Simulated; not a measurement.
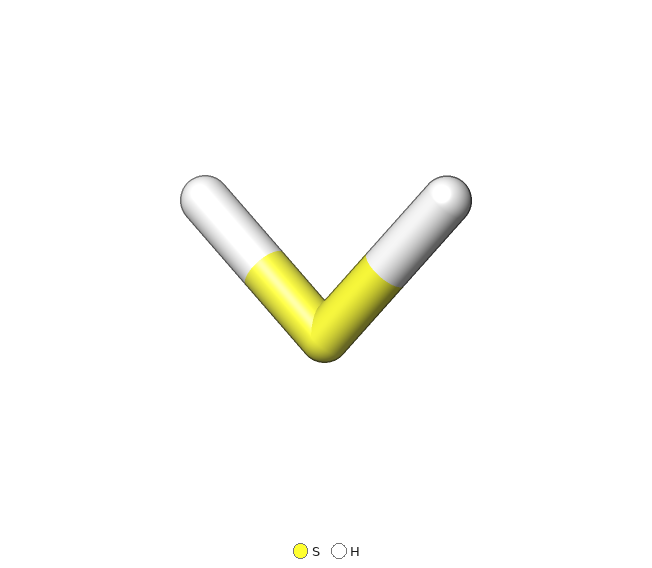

Question: Count the atoms of each element.

Answer: H₂S, 3 atoms: 2 hydrogen and 1 sulfur.

Question: Which point group does it belong to?

Answer: C2v.

Question: Count the bonded pairs by element.

Answer: 2 S–H. Sticks follow a distance rule.

The parts below concern this one geometry. Atoms keep their numbers from picture to picture. The geometry was computed by an optimisation with PBE0-D4/def2-TZVP.

Vibrations

Harmonic vibrations computed with RKS PBE0-D4/def2-TZVP at a stationary point of the same level.

Question: How many vibrational modes are there, and where do they lie?

Answer: 3 modes: 1209, 2724, 2740 cm⁻¹.

Electronic properties

Properties computed with RKS PBE0-D4/def2-TZVPP.

Predict the main results.

- HOMO energy (Kohn–Sham orbital): −7.49 eV
- LUMO energy (Kohn–Sham orbital): 0.60 eV
- HOMO–LUMO gap: 8.09 eV

Charges

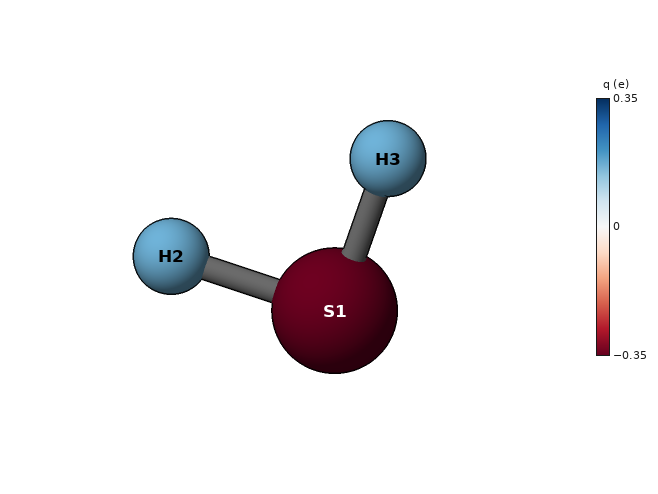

Atoms are coloured by their Mulliken charges. Method: RKS PBE0-D4/def2-TZVP.

List the Mulliken charges.

```csv
atom,value (e)
S1,−0.35
H2,0.17
H3,0.17
```

Dipole moment

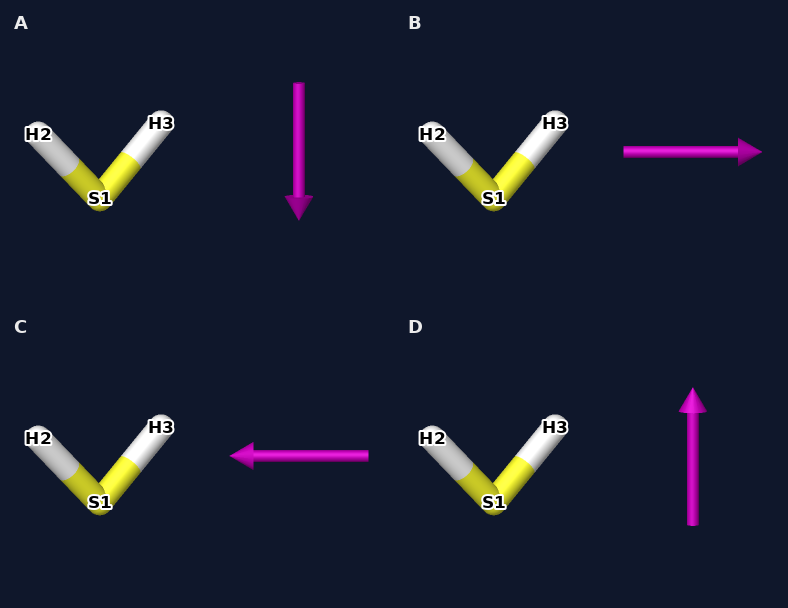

The same molecule four times, each with an arrow. Level of theory: RKS PBE0-D4/def2-TZVP.

Question: Which arrow points along the dipole moment, from the negative to the positive end?

Answer: D. The dipole moment is 1.16 D; it points from the side of S1 to the side of H2, H3 (the outermost atoms at the two ends).

Mulliken values depend strongly on the basis set and can even reverse the polarity of a bond.

Wall-clock times with 3 atoms in the input: PBE0-D4/def2-TZVPP, 0.25 s; PBE0-D4/def2-TZVP relaxation, 0.8 s; PBE0-D4/def2-TZVP vibrational analysis, 0.85 s. They ran on 4 threads of Arm Neoverse V1. Launch command: `dft run in.yaml --threads 4 --pin off --events-out ev --progress --plain --max-ram 9574MiB`. The times give a sense of scale, and aren't a controlled comparison. The hosts were shared, and the program was a development build.
